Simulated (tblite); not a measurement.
**Geometry relaxation, with input and output: C₅H₈Si (part 1 of 2)**

C₅H₈Si, computed with GFN2-xTB geometry optimisation, gas phase (tblite 0.8.0).

It belongs to a series of runs on one base structure; here: constitutional isomer.

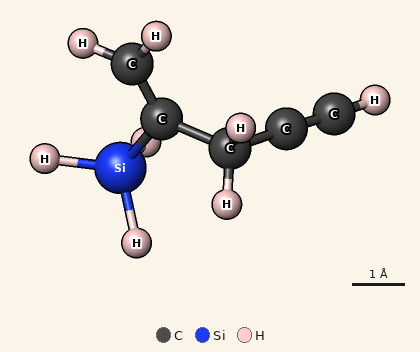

Figure 1. The structure as given in the input (ball-and-stick view, seen at a tilt). Bond lengths as drawn: C–C 1.21 to 1.53 Å, C–H 1.06 to 1.10 Å, C–Si 1.88 Å and H–Si 1.48 to 1.50 Å.

The input
```
{"job": {"kind": "relax", "xc": "GFN2-xTB", "basis": "xTB"}, "charge": 0, "multiplicity": 1}
C      2.493600    -1.454400    -0.068200
C      1.739400    -0.568200     0.271900
C      0.849200     0.502000     0.717000
C     -0.402500     0.558100    -0.156600
C     -0.572400     1.479400    -1.099900
Si    -1.717600    -0.721000     0.241900
H      3.141000    -2.228000    -0.384900
H      0.584700     0.390600     1.776500
H      1.381600     1.458100     0.651900
H     -1.472200     1.531300    -1.715800
H      0.193300     2.220400    -1.317700
H     -1.469100    -1.969100    -0.521300
H     -1.705500    -1.014200     1.709400
H     -3.044200    -0.185500    -0.126400
```

The first line tells a small driver script what to run in tblite; the rest is the geometry in Å.

Machine: 1 CPU thread, shared host.

Command:
```bash
OMP_NUM_THREADS=1 python <driver script> task.json out
```

What the program printed
```
step      E/eV     max force
  0    -446.20418    1.440
  1    -446.19158    3.530
  2    -446.24699    0.418
  3    -446.25815    0.365
  4    -446.26822    0.384
  5    -446.27065    0.161
  6    -446.27245    0.111
  7    -446.27366    0.117
  8    -446.27422    0.059
  9    -446.27457    0.060
 10    -446.27485    0.060
 11    -446.27517    0.057
 12    -446.27553    0.049
 13    -446.27593    0.050
 14    -446.27628    0.044
 15    -446.27657    0.045
 16    -446.27684    0.047
 17    -446.27714    0.043
 18    -446.27745    0.049
 19    -446.27775    0.048
 20    -446.27802    0.041
 21    -446.27829    0.051
 22    -446.27859    0.047
 23    -446.27889    0.047
 24    -446.27915    0.045
 25    -446.27937    0.041
 26    -446.27960    0.049
 27    -446.27990    0.046
 28    -446.28024    0.057
 29    -446.28052    0.047
 30    -446.28075    0.043
 31    -446.28101    0.052
 32    -446.28140    0.067
 33    -446.28189    0.081
 34    -446.28233    0.057
 35    -446.28259    0.045
 36    -446.28277    0.039
 37    -446.28299    0.055
 38    -446.28334    0.075
 39    -446.28373    0.068
 40    -446.28402    0.038
 41    -446.28420    0.032
 42    -446.28435    0.033
 43    -446.28451    0.039
 44    -446.28469    0.039
 45    -446.28486    0.038
 46    -446.28506    0.042
 47    -446.28537    0.051
 48    -446.28582    0.059
 49    -446.28627    0.049
 50    -446.28654    0.044
 51    -446.28669    0.037
 52    -446.28685    0.036
 53    -446.28706    0.050
 54    -446.28733    0.052
 55    -446.28760    0.058
 56    -446.28780    0.052
 57    -446.28799    0.052
 58    -446.28824    0.056
 59    -446.28867    0.075
 60    -446.28923    0.092
 61    -446.28977    0.069
 62    -446.29014    0.042
 63    -446.29031    0.032
 64    -446.29044    0.038
 65    -446.29057    0.028
 66    -446.29073    0.029
 67    -446.29090    0.043
 68    -446.29110    0.050
 69    -446.29142    0.048
 70    -446.29181    0.045
 71    -446.29212    0.034
 72    -446.29229    0.033
 73    -446.29239    0.030
 74    -446.29250    0.027
 75    -446.29263    0.028
 76    -446.29276    0.017
 77    -446.29283    0.017
 78    -446.29286    0.009
```

Trajectory as extended XYZ (Å, eV, eV/Å), 34 of the 79 frames kept, from step=0 to step=78
```
14
Properties=species:S:1:pos:R:3:forces:R:3 step=0 energy=-446.20418
C     2.4936   -1.4544   -0.0682   -0.9310   1.0370   0.3630
C     1.7394   -0.5682    0.2719    0.7310  -0.9340  -0.1250
C     0.8492    0.5020    0.7170    0.0490   0.2460  -0.4870
C    -0.4025    0.5581   -0.1566    0.1070   0.1240   0.2770
C    -0.5724    1.4794   -1.0999    0.1470  -0.0010  -0.0090
Si   -1.7176   -0.7210    0.2419   -0.4100  -0.5310   0.1860
H     3.1410   -2.2280   -0.3849   -0.2050   0.2570   0.0870
H     0.5847    0.3906    1.7765   -0.0430  -0.3110  -0.2080
H     1.3816    1.4581    0.6519    0.1260  -0.0210  -0.1690
H    -1.4722    1.5313   -1.7158    0.3940  -0.0790   0.3060
H     0.1933    2.2204   -1.3177   -0.1690  -0.0910   0.0050
H    -1.4691   -1.9691   -0.5213   -0.0230   0.2690   0.2060
H    -1.7055   -1.0142    1.7094    0.0250   0.1020  -0.4840
H    -3.0442   -0.1855   -0.1264    0.2030  -0.0690   0.0520
14
Properties=species:S:1:pos:R:3:forces:R:3 step=2 energy=-446.24699
C     2.4861   -1.4473   -0.0666   -0.0470   0.0030  -0.0330
C     1.7417   -0.5727    0.2762   -0.1980   0.1990   0.1910
C     0.8517    0.5062    0.7050    0.0470   0.0120  -0.0110
C    -0.4006    0.5609   -0.1500   -0.1840  -0.0320   0.0660
C    -0.5684    1.4785   -1.0992    0.1500  -0.1770   0.2070
Si   -1.7272   -0.7335    0.2463   -0.0390  -0.0380   0.0020
H     3.1337   -2.2189   -0.3816   -0.1550   0.1880   0.0760
H     0.5839    0.3824    1.7702    0.0280  -0.2190  -0.3550
H     1.3852    1.4578    0.6472    0.1670   0.0520  -0.1820
H    -1.4625    1.5292   -1.7081    0.1570  -0.0670   0.1550
H     0.1893    2.2184   -1.3177   -0.0070   0.0230  -0.0200
H    -1.4697   -1.9626   -0.5161    0.0030   0.0630   0.0890
H    -1.7049   -1.0117    1.6974    0.0100   0.0270  -0.2050
H    -3.0392   -0.1872   -0.1251    0.0690  -0.0350   0.0200
14
Properties=species:S:1:pos:R:3:forces:R:3 step=5 energy=-446.27065
C     2.4737   -1.4377   -0.0660   -0.0970   0.0780   0.0100
C     1.7330   -0.5656    0.2879    0.0120  -0.0190  -0.0620
C     0.8532    0.5128    0.6976   -0.0390   0.0650   0.0070
C    -0.4083    0.5573   -0.1387    0.1000  -0.0680   0.1020
C    -0.5574    1.4690   -1.0874   -0.0190   0.1220  -0.1040
Si   -1.7323   -0.7377    0.2453    0.0500   0.0780  -0.0690
H     3.1208   -2.2035   -0.3752   -0.0160   0.0050   0.0160
H     0.5849    0.3624    1.7462   -0.0120  -0.0490   0.0730
H     1.3984    1.4602    0.6302    0.0230  -0.0050  -0.1030
H    -1.4482    1.5226   -1.6935   -0.0090  -0.0530   0.0390
H     0.1887    2.2181   -1.3175    0.0480  -0.0540   0.0640
H    -1.4688   -1.9586   -0.5089    0.0300  -0.0870  -0.0190
H    -1.7039   -1.0099    1.6816    0.0010  -0.0320   0.0730
H    -3.0345   -0.1898   -0.1238   -0.0720   0.0180  -0.0270
14
Properties=species:S:1:pos:R:3:forces:R:3 step=7 energy=-446.27366
C     2.4684   -1.4345   -0.0665    0.0440  -0.0810  -0.0500
C     1.7299   -0.5627    0.2869   -0.0760   0.0880  -0.0130
C     0.8521    0.5169    0.6983    0.0370  -0.0160   0.0350
C    -0.4052    0.5573   -0.1362    0.0070   0.0390  -0.0210
C    -0.5560    1.4696   -1.0864    0.0010   0.0290  -0.0150
Si   -1.7302   -0.7341    0.2413   -0.0220  -0.0520   0.0210
H     3.1176   -2.2006   -0.3732   -0.0350   0.0220   0.0180
H     0.5846    0.3568    1.7466    0.0120   0.0220   0.0540
H     1.4018    1.4605    0.6214   -0.0010   0.0090  -0.0380
H    -1.4476    1.5185   -1.6897   -0.0150  -0.0290   0.0070
H     0.1924    2.2157   -1.3140    0.0440  -0.0190   0.0380
H    -1.4669   -1.9631   -0.5088    0.0160  -0.0060   0.0150
H    -1.7038   -1.0116    1.6832   -0.0020  -0.0060  -0.0330
H    -3.0379   -0.1891   -0.1253   -0.0080   0.0010  -0.0180
14
Properties=species:S:1:pos:R:3:forces:R:3 step=9 energy=-446.27457
C     2.4655   -1.4339   -0.0680   -0.0230   0.0040  -0.0110
C     1.7276   -0.5603    0.2845    0.0020  -0.0060  -0.0200
C     0.8528    0.5183    0.7004   -0.0070   0.0010   0.0040
C    -0.4040    0.5589   -0.1359   -0.0400   0.0000   0.0100
C    -0.5553    1.4710   -1.0863    0.0080  -0.0150   0.0210
Si   -1.7303   -0.7348    0.2405   -0.0160  -0.0230   0.0060
H     3.1150   -2.1991   -0.3717   -0.0090  -0.0130  -0.0040
H     0.5854    0.3559    1.7495    0.0320   0.0490   0.0110
H     1.4031    1.4611    0.6159   -0.0080   0.0080   0.0040
H    -1.4482    1.5153   -1.6880    0.0040  -0.0030  -0.0070
H     0.1965    2.2140   -1.3106    0.0260   0.0060   0.0110
H    -1.4652   -1.9654   -0.5079    0.0110   0.0090   0.0190
H    -1.7039   -1.0127    1.6823   -0.0040  -0.0040  -0.0330
H    -3.0396   -0.1889   -0.1269    0.0250  -0.0140  -0.0110
14
Properties=species:S:1:pos:R:3:forces:R:3 step=12 energy=-446.27553
C     2.4599   -1.4339   -0.0718   -0.0290   0.0190   0.0030
C     1.7243   -0.5578    0.2798    0.0080  -0.0270   0.0130
C     0.8519    0.5202    0.7021   -0.0190   0.0180  -0.0230
C    -0.4076    0.5599   -0.1325    0.0100  -0.0080   0.0380
C    -0.5538    1.4712   -1.0843   -0.0030  -0.0090   0.0070
Si   -1.7320   -0.7379    0.2397    0.0250   0.0340  -0.0220
H     3.1107   -2.1996   -0.3711   -0.0110  -0.0150  -0.0170
H     0.5914    0.3631    1.7543    0.0280   0.0300  -0.0170
H     1.4027    1.4628    0.6114   -0.0160   0.0020   0.0090
H    -1.4471    1.5122   -1.6872    0.0420   0.0250  -0.0060
H     0.2032    2.2122   -1.3053   -0.0350  -0.0230   0.0050
H    -1.4614   -1.9671   -0.5047    0.0150  -0.0220  -0.0090
H    -1.7047   -1.0148    1.6777   -0.0090  -0.0160   0.0370
H    -3.0381   -0.1909   -0.1305   -0.0070  -0.0100  -0.0190
14
Properties=species:S:1:pos:R:3:forces:R:3 step=14 energy=-446.27628
C     2.4540   -1.4340   -0.0756    0.0100  -0.0210  -0.0060
C     1.7210   -0.5566    0.2773   -0.0200   0.0060   0.0390
C     0.8503    0.5228    0.7022    0.0320   0.0040   0.0060
C    -0.4108    0.5607   -0.1271    0.0350   0.0110   0.0030
C    -0.5526    1.4700   -1.0812   -0.0080   0.0040  -0.0040
Si   -1.7319   -0.7389    0.2381    0.0160  -0.0040   0.0130
H     3.1056   -2.2013   -0.3720   -0.0330   0.0080  -0.0160
H     0.5992    0.3725    1.7570    0.0040  -0.0020  -0.0050
H     1.4008    1.4647    0.6085   -0.0030   0.0170  -0.0140
H    -1.4428    1.5118   -1.6874    0.0210   0.0270  -0.0160
H     0.2065    2.2091   -1.3003   -0.0320  -0.0150   0.0020
H    -1.4570   -1.9698   -0.5023    0.0150  -0.0150  -0.0150
H    -1.7062   -1.0178    1.6760   -0.0140  -0.0130   0.0360
H    -3.0368   -0.1937   -0.1353   -0.0210  -0.0060  -0.0240
14
Properties=species:S:1:pos:R:3:forces:R:3 step=17 energy=-446.27714
C     2.4467   -1.4345   -0.0792   -0.0080   0.0020   0.0100
C     1.7170   -0.5565    0.2793    0.0190   0.0010   0.0180
C     0.8523    0.5269    0.7033    0.0070   0.0110   0.0200
C    -0.4108    0.5620   -0.1213   -0.0110  -0.0140  -0.0240
C    -0.5522    1.4686   -1.0778    0.0010   0.0030   0.0000
Si   -1.7304   -0.7410    0.2385   -0.0140  -0.0280   0.0250
H     3.0959   -2.2029   -0.3757   -0.0210  -0.0140  -0.0240
H     0.6079    0.3821    1.7597   -0.0160  -0.0090   0.0210
H     1.3993    1.4695    0.6031    0.0280   0.0160  -0.0190
H    -1.4365    1.5147   -1.6902   -0.0280   0.0000  -0.0120
H     0.2071    2.2052   -1.2952    0.0230   0.0350  -0.0090
H    -1.4501   -1.9739   -0.5014    0.0080   0.0230   0.0050
H    -1.7099   -1.0227    1.6783   -0.0150   0.0000  -0.0060
H    -3.0370   -0.1982   -0.1435    0.0270  -0.0250  -0.0060
14
Properties=species:S:1:pos:R:3:forces:R:3 step=19 energy=-446.27775
C     2.4408   -1.4352   -0.0812   -0.0220   0.0200   0.0190
C     1.7153   -0.5560    0.2831    0.0390   0.0020   0.0000
C     0.8549    0.5310    0.7059   -0.0380   0.0100  -0.0050
C    -0.4107    0.5619   -0.1187   -0.0170  -0.0110  -0.0120
C    -0.5520    1.4684   -1.0759    0.0080   0.0060  -0.0070
Si   -1.7299   -0.7447    0.2409    0.0100   0.0110  -0.0070
H     3.0861   -2.2051   -0.3809   -0.0120  -0.0250  -0.0240
H     0.6128    0.3883    1.7635   -0.0160   0.0120   0.0060
H     1.4006    1.4746    0.5971    0.0190  -0.0210   0.0020
H    -1.4337    1.5173   -1.6933   -0.0140  -0.0190   0.0190
H     0.2087    2.2048   -1.2920    0.0120   0.0240  -0.0030
H    -1.4439   -1.9753   -0.5005    0.0080   0.0200   0.0110
H    -1.7144   -1.0267    1.6804   -0.0150   0.0020  -0.0050
H    -3.0353   -0.2038   -0.1505    0.0370  -0.0300   0.0060
14
Properties=species:S:1:pos:R:3:forces:R:3 step=21 energy=-446.27829
C     2.4356   -1.4358   -0.0820   -0.0040  -0.0040   0.0070
C     1.7155   -0.5541    0.2868    0.0090   0.0160  -0.0030
C     0.8550    0.5347    0.7077   -0.0140  -0.0120  -0.0160
C    -0.4115    0.5616   -0.1176    0.0170   0.0190   0.0040
C    -0.5513    1.4687   -1.0750    0.0070   0.0080  -0.0100
Si   -1.7287   -0.7474    0.2428    0.0390   0.0290  -0.0170
H     3.0765   -2.2084   -0.3868   -0.0240  -0.0040  -0.0090
H     0.6157    0.3946    1.7670   -0.0180   0.0260  -0.0200
H     1.4028    1.4772    0.5924   -0.0070  -0.0380   0.0190
H    -1.4324    1.5180   -1.6945    0.0060  -0.0210   0.0330
H     0.2108    2.2061   -1.2894   -0.0180  -0.0050   0.0040
H    -1.4380   -1.9751   -0.4991    0.0150  -0.0050   0.0030
H    -1.7192   -1.0298    1.6817   -0.0100   0.0040   0.0030
H    -3.0314   -0.2107   -0.1561    0.0030  -0.0150   0.0020
14
Properties=species:S:1:pos:R:3:forces:R:3 step=24 energy=-446.27915
C     2.4259   -1.4374   -0.0825    0.0050  -0.0230  -0.0100
C     1.7165   -0.5498    0.2920   -0.0350  -0.0130  -0.0090
C     0.8547    0.5392    0.7095    0.0430  -0.0080   0.0090
C    -0.4103    0.5639   -0.1154    0.0270   0.0140   0.0080
C    -0.5492    1.4698   -1.0738   -0.0030   0.0000   0.0100
Si   -1.7217   -0.7487    0.2441    0.0060  -0.0100  -0.0030
H     3.0568   -2.2142   -0.3979   -0.0150   0.0060   0.0060
H     0.6176    0.4087    1.7701   -0.0230   0.0080  -0.0120
H     1.4059    1.4773    0.5870   -0.0010   0.0190   0.0200
H    -1.4301    1.5163   -1.6924   -0.0110  -0.0080   0.0080
H     0.2120    2.2081   -1.2850   -0.0130   0.0050  -0.0110
H    -1.4254   -1.9756   -0.4960    0.0280  -0.0150   0.0020
H    -1.7285   -1.0340    1.6834    0.0070   0.0180  -0.0150
H    -3.0248   -0.2240   -0.1653   -0.0170   0.0060  -0.0030
14
Properties=species:S:1:pos:R:3:forces:R:3 step=26 energy=-446.27960
C     2.4201   -1.4391   -0.0832   -0.0150  -0.0010  -0.0060
C     1.7148   -0.5492    0.2937   -0.0150  -0.0330  -0.0070
C     0.8573    0.5413    0.7108    0.0010   0.0240   0.0110
C    -0.4075    0.5661   -0.1132   -0.0100  -0.0180  -0.0020
C    -0.5482    1.4704   -1.0724   -0.0060   0.0000   0.0130
Si   -1.7171   -0.7495    0.2439   -0.0210  -0.0150  -0.0130
H     3.0452   -2.2171   -0.4033    0.0130  -0.0250  -0.0020
H     0.6168    0.4169    1.7706   -0.0100  -0.0110   0.0140
H     1.4076    1.4787    0.5859    0.0250   0.0390   0.0160
H    -1.4294    1.5145   -1.6902   -0.0170  -0.0030   0.0020
H     0.2115    2.2095   -1.2834    0.0000   0.0210  -0.0200
H    -1.4162   -1.9774   -0.4941    0.0290  -0.0020   0.0090
H    -1.7329   -1.0348    1.6833    0.0150   0.0220  -0.0170
H    -3.0227   -0.2306   -0.1703    0.0090   0.0020   0.0010
14
Properties=species:S:1:pos:R:3:forces:R:3 step=28 energy=-446.28024
C     2.4115   -1.4426   -0.0849   -0.0290   0.0130  -0.0040
C     1.7107   -0.5506    0.2958    0.0130  -0.0180   0.0100
C     0.8615    0.5459    0.7135   -0.0490   0.0290  -0.0010
C    -0.4037    0.5681   -0.1106   -0.0330  -0.0190  -0.0120
C    -0.5475    1.4717   -1.0698   -0.0100   0.0080  -0.0030
Si   -1.7119   -0.7518    0.2425   -0.0130   0.0010  -0.0230
H     3.0297   -2.2233   -0.4111    0.0180  -0.0340   0.0000
H     0.6142    0.4275    1.7721    0.0220  -0.0260   0.0260
H     1.4120    1.4834    0.5863    0.0280   0.0080   0.0110
H    -1.4300    1.5115   -1.6865   -0.0060   0.0030   0.0030
H     0.2099    2.2131   -1.2831   -0.0110   0.0120  -0.0140
H    -1.4004   -1.9802   -0.4907    0.0250   0.0020   0.0110
H    -1.7376   -1.0335    1.6816    0.0210   0.0180  -0.0010
H    -3.0191   -0.2397   -0.1773    0.0240   0.0010  -0.0030
14
Properties=species:S:1:pos:R:3:forces:R:3 step=31 energy=-446.28101
C     2.4008   -1.4469   -0.0879   -0.0120  -0.0070  -0.0090
C     1.7066   -0.5523    0.2998    0.0040   0.0230   0.0120
C     0.8620    0.5518    0.7162    0.0100  -0.0350   0.0010
C    -0.4024    0.5700   -0.1096    0.0070   0.0290   0.0020
C    -0.5483    1.4742   -1.0679   -0.0140   0.0060  -0.0130
Si   -1.7069   -0.7543    0.2388    0.0210   0.0030   0.0090
H     3.0144   -2.2323   -0.4179   -0.0270   0.0230   0.0270
H     0.6134    0.4350    1.7758    0.0290  -0.0200  -0.0050
H     1.4191    1.4877    0.5893   -0.0210  -0.0470   0.0020
H    -1.4325    1.5086   -1.6820   -0.0120   0.0150  -0.0160
H     0.2057    2.2186   -1.2849   -0.0210  -0.0020   0.0040
H    -1.3800   -1.9830   -0.4858    0.0180  -0.0060   0.0010
H    -1.7393   -1.0288    1.6790    0.0220   0.0120   0.0060
H    -3.0132   -0.2487   -0.1850   -0.0040   0.0070  -0.0230
14
Properties=species:S:1:pos:R:3:forces:R:3 step=33 energy=-446.28189
C     2.3854   -1.4515   -0.0923   -0.0010  -0.0110   0.0030
C     1.7031   -0.5523    0.3059   -0.0100   0.0100  -0.0240
C     0.8613    0.5558    0.7193    0.0610  -0.0520   0.0120
C    -0.4019    0.5745   -0.1084    0.0290   0.0330   0.0180
C    -0.5511    1.4778   -1.0671   -0.0070  -0.0050   0.0040
Si   -1.6995   -0.7566    0.2348    0.0180  -0.0080   0.0340
H     2.9947   -2.2410   -0.4224   -0.0380   0.0390   0.0330
H     0.6175    0.4401    1.7806   -0.0030  -0.0100  -0.0240
H     1.4257    1.4874    0.5926   -0.0420  -0.0310  -0.0110
H    -1.4365    1.5074   -1.6791   -0.0220   0.0170  -0.0290
H     0.1986    2.2248   -1.2866   -0.0040   0.0120   0.0080
H    -1.3542   -1.9869   -0.4797    0.0040   0.0050   0.0040
H    -1.7378   -1.0219    1.6770    0.0170   0.0060   0.0000
H    -3.0059   -0.2580   -0.1967   -0.0030  -0.0040  -0.0290
14
Properties=species:S:1:pos:R:3:forces:R:3 step=35 energy=-446.28259
C     2.3693   -1.4560   -0.0962    0.0020  -0.0050   0.0140
C     1.6993   -0.5518    0.3106   -0.0120  -0.0100  -0.0420
C     0.8636    0.5585    0.7229    0.0110  -0.0050   0.0000
C    -0.3998    0.5800   -0.1052    0.0020  -0.0020   0.0080
C    -0.5537    1.4809   -1.0657    0.0010   0.0000   0.0130
Si   -1.6910   -0.7592    0.2328    0.0030   0.0020   0.0190
H     2.9719   -2.2482   -0.4266    0.0000  -0.0080   0.0120
H     0.6216    0.4464    1.7843   -0.0210  -0.0130  -0.0100
H     1.4300    1.4867    0.5935   -0.0170   0.0140  -0.0150
H    -1.4401    1.5071   -1.6776   -0.0010   0.0100  -0.0060
H     0.1923    2.2310   -1.2866    0.0020   0.0160   0.0080
H    -1.3287   -1.9903   -0.4734   -0.0070   0.0200   0.0120
H    -1.7371   -1.0164    1.6758    0.0120   0.0000   0.0080
H    -2.9984   -0.2690   -0.2108    0.0240  -0.0200  -0.0220
14
Properties=species:S:1:pos:R:3:forces:R:3 step=38 energy=-446.28334
C     2.3530   -1.4621   -0.0980    0.0120  -0.0170   0.0050
C     1.6930   -0.5514    0.3089   -0.0100   0.0090  -0.0040
C     0.8668    0.5624    0.7260   -0.0570   0.0370  -0.0320
C    -0.3978    0.5851   -0.1003   -0.0270  -0.0070  -0.0220
C    -0.5552    1.4844   -1.0618    0.0000   0.0250  -0.0060
Si   -1.6814   -0.7616    0.2347    0.0010   0.0140  -0.0090
H     2.9468   -2.2582   -0.4312    0.0280  -0.0450  -0.0050
H     0.6232    0.4537    1.7871    0.0030  -0.0160  -0.0020
H     1.4317    1.4897    0.5899    0.0140   0.0210   0.0040
H    -1.4414    1.5083   -1.6764    0.0270   0.0010   0.0300
H     0.1874    2.2390   -1.2832   -0.0080  -0.0050   0.0160
H    -1.3037   -1.9907   -0.4648    0.0010  -0.0030   0.0080
H    -1.7368   -1.0131    1.6771    0.0060  -0.0010   0.0270
H    -2.9861   -0.2859   -0.2302    0.0110  -0.0140  -0.0110
```

Cost: the GFN2-xTB geometry optimisation behind this (14 atoms in its input) took 0.41 s of wall time on one thread of Arm Neoverse V1, with a peak memory of 0.18 GiB. The machine was shared with other jobs, which can slow a run.
